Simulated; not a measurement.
# TaN/MgO/TaN: predicting the conductance of a thicker barrier

**Method.** Plane waves with PAW datasets, PBE. Interfaces are relaxed in a short slab (with D3(BJ) where the barrier is layered), set between ideal electrode layers that go on as semi-infinite leads, and the zero-bias conductance G at 300 K comes from T(E) on a typed mesh. The error is the largest of the program's estimates from energy step, mesh, the leads' potential steps and neutrality; its separate bound for narrow resonances between the energies solved isn't counted and can be far larger. The lower electrode is TaN (rock salt 111), the upper TaN (rock salt 111) and the barrier MgO (rock salt 111), on a net of side 3.005 Å; d is the distance between the electrodes' last planes.

Runs in hand:

```tsv
planes in the barrier	d (Å)	G (S/m²)	error (%)	lead step (meV)
4	8.09	1.51e13	89	11
6	10.55	1.11e12	29	11
8	13.00	7.83e10	28	11
12	17.91	2.66e8	48	11
14	20.36	2.73e7	19	11
16	22.82	3.20e6	27	11
```

**Question.** A further run has 18 planes, d = 25.27 Å. Fit G ∝ exp(−βd) to the rows shown and predict its conductance.

**Worked fit.** Take y = ln G: 30.35, 27.74, 25.08, 19.40, 17.12 and 14.98. The means are d = 15.45 Å and y = 22.44; Σ(Δd Δy) = −179.22 and Σ(Δd)² = 168.66, so the slope is −1.063 Å⁻¹ (β = 1.063 Å⁻¹). At d = 25.27 Å, y = 22.44 − 1.063 × 9.82 = 12.01, or G = 1.65e5 S/m².

What the calculation gave: The run gave 5.73e5 S/m², with an error estimate of 23 % and a lead step of 11 meV. The prediction is 0.288 times that, too low by a factor of 3.5. Step by step the slopes are 1.06, 1.08, 1.16, 0.93, 0.87 and 0.70 Å⁻¹. How much of this is a real bend and how much error of the rows wasn't traced.

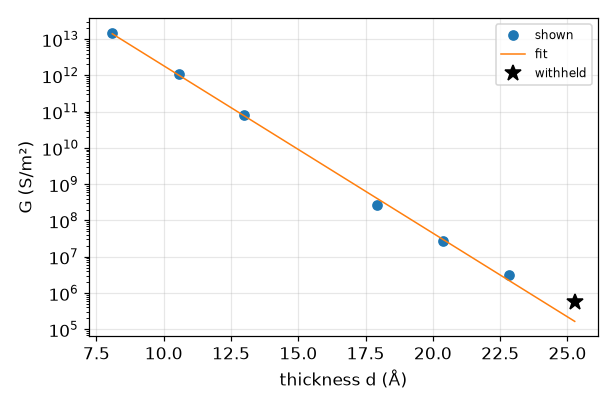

Fit and withheld run.

Caveats: The interfaces are ideal, one cell wide, strained to a common net and relaxed from one registry with their symmetry kept. PBE's gaps are too small, so true decay constants are likely larger where the Fermi level lies deep in a gap. No spin-orbit coupling, phonons, disorder or image charges enter. The rows shown are chosen by tests on error estimates (under 100 to 120 %), lead steps (under 150 meV, though the program warns over 25), intact interfaces and, for fits, a steady trend in the rows shown; the data set holds 414 series of this kind, and not all pass.

Measured cost of this study's runs, whether or not they are used above (PBE, cutoff 420 eV), all on 4 threads of Arm Neoverse V1, shared host:

| run | formula | atoms | k-mesh | wall time |
| --- | --- | --- | --- | --- |
| cell relaxation | TaN | 6 | 18×18×4 | 26 s |
| relaxation of atoms | Mg3Ta4N4O3 | 14 | 12×12×1 | 61 s |
| SCF and transmission | MgTa8N7O | 34 | 12×12×1 | 3.7 min |
| SCF and transmission | Mg3Ta16N14O3 | 36 | 12×12×1 | 4.1 min |
| SCF and transmission | Mg2Ta8N7O2 | 38 | 12×12×1 | 4.7 min |
| SCF and transmission | Mg3Ta8N7O3 | 42 | 12×12×1 | 5.2 min |
| SCF and transmission | Mg7Ta16N14O7 | 44 | 12×12×1 | 6.1 min |
| SCF and transmission | Mg4Ta8N7O4 | 46 | 12×12×1 | 6.2 min |
| SCF and transmission | Mg9Ta16N14O9 | 48 | 12×12×1 | 6.9 min |

[Logs are printed without paths, hosts, clocks, repeated set-up lines and the standing remarks that a program may print on its own settings, such as how far it seeks lower states.]
